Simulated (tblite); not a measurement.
# Al2H2OF2 (SMILES [F][Al]([F])[O][AlH2]) at GFN2-xTB

Wanted: a geometry optimisation of Al2H2OF2. 

Program for the calculation: tblite 0.8.0.

5 further runs of the same task are left out: 5 set aside as unsound or not needed.

## Step 1: The system as given

Al2H2OF2: 7 atoms, total charge 0, spin state singlet. SMILES: `[F][Al]([F])[O][AlH2]`. One bond was lengthened or shortened from a relaxed shape. The run starts from this shape.

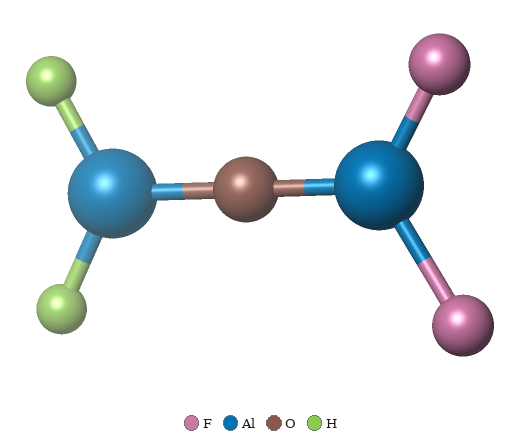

Viewed from a chosen angle; fluorine pink, aluminium blue, oxygen brown, hydrogen green.

## Step 2: A structure relaxation at GFN2-xTB

Input file script.py:

```python
import json
import numpy as np
from ase import Atom, Atoms
from tblite.ase import TBLite
from ase.units import kJ, mol as mol_
from ase.units import Debye
from ase.optimize import LBFGS

molecule = Atoms([
    Atom("F", (1.445424, -1.880896, 2.044984)),
    Atom("Al", (0.604190, -1.497100, 0.311130)),
    Atom("F", (0.501420, -2.673830, -0.823240)),
    Atom("O", (-0.010980, 0.028170, -0.004620)),
    Atom("Al", (-0.627000, 1.557110, -0.323470)),
    Atom("H", (-0.528020, 2.605530, 0.787340)),
    Atom("H", (-1.244950, 1.797110, -1.703430)),
])
start = molecule.get_positions()

molecule.calc = TBLite(method="GFN2-xTB", multiplicity=1, verbosity=0)
opt = LBFGS(molecule, trajectory="opt.traj", logfile="-")
done = opt.run(fmax=0.005, steps=200)
print("converged:", done, "after", opt.nsteps, "steps")
print(f"Energy: {molecule.get_potential_energy() / (kJ / mol_):.6f} kJ/mol")
print(f"Dipole: {np.linalg.norm(molecule.get_dipole_moment()) / Debye:.4f} D")
for a, q in zip(molecule, molecule.get_charges()):
    print(f"{a.symbol}{a.index + 1} {q:+.4f}")
print("Final positions (angstrom):")
for a in molecule:
    print(f"{a.symbol:<2} {a.x:12.6f} {a.y:12.6f} {a.z:12.6f}")
print(f"largest displacement {np.linalg.norm(molecule.positions - start, axis=1).max():.4f} angstrom")
json.dump(dict(energy=molecule.get_potential_energy(), forces=molecule.get_forces().tolist(), dipole=molecule.get_dipole_moment().tolist(), charges=molecule.get_charges().tolist(),
               symbols=molecule.get_chemical_symbols(), start=start.tolist(), final=molecule.positions.tolist(), success=bool(done)), open("results.json", "w"))
```

Run with:

```console
python script.py
```

The log of the run:

```text
Step     Time          Energy          fmax
LBFGS:    0 hh:mm:ss     -461.453047        3.382887
LBFGS:    1 hh:mm:ss     -461.734230        3.077131
LBFGS:    2 hh:mm:ss     -461.786031        6.895251
LBFGS:    3 hh:mm:ss     -462.043474        2.093309
LBFGS:    4 hh:mm:ss     -462.134263        1.263045
LBFGS:    5 hh:mm:ss     -462.171995        1.306642
LBFGS:    6 hh:mm:ss     -462.186205        0.483900
LBFGS:    7 hh:mm:ss     -462.193172        0.189497
LBFGS:    8 hh:mm:ss     -462.198107        0.172930
LBFGS:    9 hh:mm:ss     -462.200032        0.167882
LBFGS:   10 hh:mm:ss     -462.202758        0.127611
LBFGS:   11 hh:mm:ss     -462.203669        0.101233
LBFGS:   12 hh:mm:ss     -462.204330        0.109514
LBFGS:   13 hh:mm:ss     -462.204912        0.091618
LBFGS:   14 hh:mm:ss     -462.205476        0.069335
LBFGS:   15 hh:mm:ss     -462.205757        0.038533
LBFGS:   16 hh:mm:ss     -462.205873        0.041386
LBFGS:   17 hh:mm:ss     -462.205973        0.044217
LBFGS:   18 hh:mm:ss     -462.206155        0.046712
LBFGS:   19 hh:mm:ss     -462.206365        0.047575
LBFGS:   20 hh:mm:ss     -462.206493        0.022283
LBFGS:   21 hh:mm:ss     -462.206525        0.009994
LBFGS:   22 hh:mm:ss     -462.206534        0.009152
LBFGS:   23 hh:mm:ss     -462.206544        0.012919
LBFGS:   24 hh:mm:ss     -462.206560        0.015814
LBFGS:   25 hh:mm:ss     -462.206576        0.011617
LBFGS:   26 hh:mm:ss     -462.206583        0.003708
converged: True after 26 steps
Energy: -44596.155982 kJ/mol
Dipole: 1.7409 D
F1 -0.2291
Al2 +0.5916
F3 -0.2292
O4 -0.3583
Al5 +0.4579
H6 -0.1165
H7 -0.1164
Final positions (angstrom):
F      1.330128    -1.807975     1.820630
Al     0.629409    -1.499973     0.372800
F      0.533108    -2.683907    -0.754707
O      0.011851     0.021614     0.043656
Al    -0.612474     1.541672    -0.300591
H     -0.527041     2.608435     0.793884
H     -1.224897     1.756228    -1.686978
largest displacement 0.2626 angstrom
```

It took 0.69 s on 1 thread of Arm Neoverse V2, shared host.

Step by step:

```
step  energy from the first frame kept (eV)  largest force (eV/Å)
   0                                 0.0000                3.3829
   2                                -0.3330                6.8952
   4                                -0.6812                1.2630
   6                                -0.7332                0.4839
   8                                -0.7451                0.1729
  10                                -0.7497                0.1276
  12                                -0.7513                0.1095
  14                                -0.7524                0.0693
  16                                -0.7528                0.0414
  18                                -0.7531                0.0467
  20                                -0.7534                0.0223
  22                                -0.7535                0.0091
  24                                -0.7535                0.0158
  26                                -0.7535                0.0037
```

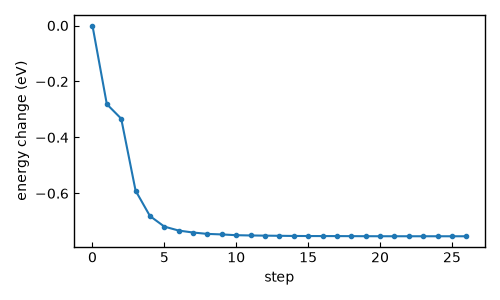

Energy along the run.

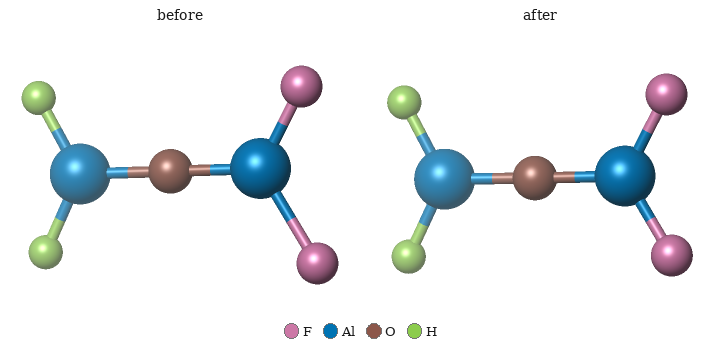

Before and after, at one scale.

After the run. Bond lengths: F1–Al2 1.638 Å, Al2–F3 1.638 Å, Al2–O4 1.675 Å, O4–Al5 1.679 Å, Al5–H6 1.531 Å, Al5–H7 1.531 Å. Angles: F1–Al2–F3 119.9°, F1–Al2–O4 120.2°, F3–Al2–O4 120.0°, Al2–O4–Al5 179.5°, O4–Al5–H6 117.6°, O4–Al5–H7 117.5°, H6–Al5–H7 124.9°.

## Step 3: Outcome

At GFN2-xTB:

| quantity | value |
| --- | --- |
| total energy at the end | -16.98578 Eh |
| dipole moment | 1.74 D |

**Reading.** At the final geometry: Bond lengths: F1–Al2 1.638 Å, Al2–F3 1.638 Å, Al2–O4 1.675 Å, O4–Al5 1.679 Å, Al5–H6 1.531 Å, Al5–H7 1.531 Å. Angles: F1–Al2–F3 119.9°, F1–Al2–O4 120.2°, F3–Al2–O4 120.0°, Al2–O4–Al5 179.5°, O4–Al5–H6 117.6°, O4–Al5–H7 117.5°, H6–Al5–H7 124.9°. The optimisation took 26 steps and changed the energy by -0.754 eV.
